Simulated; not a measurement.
# HfN: stackings

This session works out how other stackings of the layers compare in energy and gap, starting from HfN. The parent is relaxed first.

Computed with an electronic-structure code (DFT PBEsol, scalar-relativistic, plane waves, PAW, unless a step's input says otherwise).

2 further runs of the same task are left out: 1 that didn't finish, 1 set aside as unsound or not needed.

## Step 1: The structure to begin with

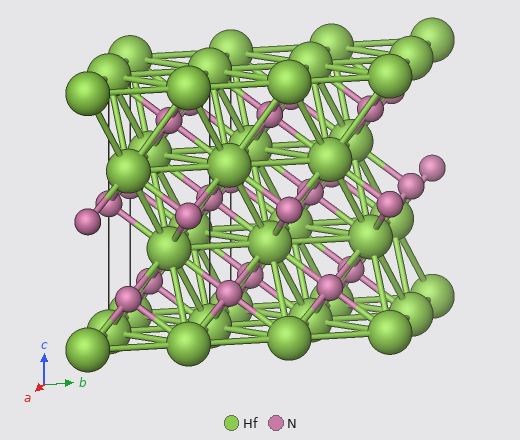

Start, viewed slightly off an axis; hafnium green, nitrogen pink. 2×3×1 cells are drawn. Atoms on the faces are drawn again on the opposite ones.

As a file:

```cif
data_structure
_symmetry_space_group_name_H-M 'Fm-3m'
_symmetry_Int_Tables_number 225
_cell_length_a 4.5120
_cell_length_b 4.5120
_cell_length_c 4.5120
_cell_angle_alpha 90.000
_cell_angle_beta 90.000
_cell_angle_gamma 90.000
_cell_volume 91.86
loop_
_atom_site_label
_atom_site_type_symbol
_atom_site_symmetry_multiplicity
_atom_site_Wyckoff_symbol
_atom_site_fract_x
_atom_site_fract_y
_atom_site_fract_z
_atom_site_occupancy
Hf1 Hf 4 a 0.00000 0.00000 0.00000 1
N1 N 4 b 0.00000 0.00000 0.50000 1
```

This is a trial structure built by rule; it need not be a known or stable form of this composition.

## Step 2: Quick check of gap, pressure and forces

input.yaml reads:

```yaml
crystal:
  lattice:
    - [3.190466, 0.0, 0.0]
    - [-1.595233, 2.763024, 0.0]
    - [0.0, 0.0, 7.815013]
  atoms:
    - { symbol: Hf, position: [0.0, 0.0, 0.0] }
    - { symbol: "N", position: [0.66666667, 0.33333333, 0.16666667] }
    - { symbol: Hf, position: [0.33333333, 0.66666667, 0.33333333] }
    - { symbol: "N", position: [0.0, 0.0, 0.5] }
    - { symbol: Hf, position: [0.66666667, 0.33333333, 0.66666667] }
    - { symbol: "N", position: [0.33333333, 0.66666667, 0.83333333] }
basis:
  ecutwfc: 420
kpoints:
  mp_grid: { grid: [6, 6, 4] }
hamiltonian:
  xc: pbesol
scf:
  occupations: { method: gaussian, width: 0.1 }
output:
  forces: true
  stress: true
  eigenvalues: true
```

The run is started by

```sh
> dft run input.yaml --threads 1 --pin off --max-ram 2560MiB --backend cpu --events-out ev --progress --plain --runs-dir out
```

Output, shortened:

```text
Warning: RAYON_NUM_THREADS=1 ignored (pool sized by the plan → 1); use --threads N
[...]
Pseudopotentials: kind: paw
Pseudopotential: Hf, paw, valence charge 26, recommended cutoff 420 eV (normal), Hf.paw
Pseudopotential: N, paw, valence charge 5, recommended cutoff 420 eV (normal), N.paw
Functional definition: PBEsol
[...]
Crystal: 6 atoms, lattice volume = 68.892 Å³
Basis set: ecut = 420 eV, 1359 PW (Γ), exchange–correlation on 48×48×108 points (8 copies of the dense FFT grid, shifted against one another)
Bands: 56, of which v1, the nominal top of the filled ones, is band 47 counted from 1 (46 counted from 0)
Symmetry: 36 space group operations
Space group: Fm-3m (ITA 225), of the structure as read, at distance tolerance 4.1e-5 Å
[...]
SCF converged after 7 iterations
Free energy (F): -47940.808053 eV
[...]
E sigma→0 (E₀):  -47940.804459 eV
Entropy (-TS):   -0.007187 eV (-1.198 meV/atom)
Fermi energy:    23.782974 eV
[...]
--- Forces (eV/Å), atoms counted from 1 ---
  atom   1  Hf     0.00000000     0.00000000     0.00000000
  atom   2  N      0.00000000     0.00000000    -0.00000000
  atom   3  Hf    -0.00000000     0.00000000     0.00000000
  atom   4  N     -0.00000000     0.00000000     0.00000000
  atom   5  Hf    -0.00000000    -0.00000000    -0.00000000
  atom   6  N     -0.00000000     0.00000000     0.00000000
[...]
--- Stress (GPa, compression-positive) ---
       -2.949000       0.000000       0.000000
       -0.000000      -2.949000      -0.000000
        0.000000      -0.000000      -0.378600
  P = ⅓ Tr σ = -2.0922 GPa (-20.922 kbar)
--- Band table (eV; the first three rows and the last of 24) ---
[...]
```

Wall time 11 s (1 thread of Intel Xeon at 2.50GHz (Skylake/Cascade Lake), shared host); peak memory 0.4 GiB.

Read-out: pressure -2.1 GPa, largest force 0.00 eV/Å, gap on this mesh none (metal). The gap decides the next run's mesh: 12×12×6 points.

(Continued in part 2 of 4.)
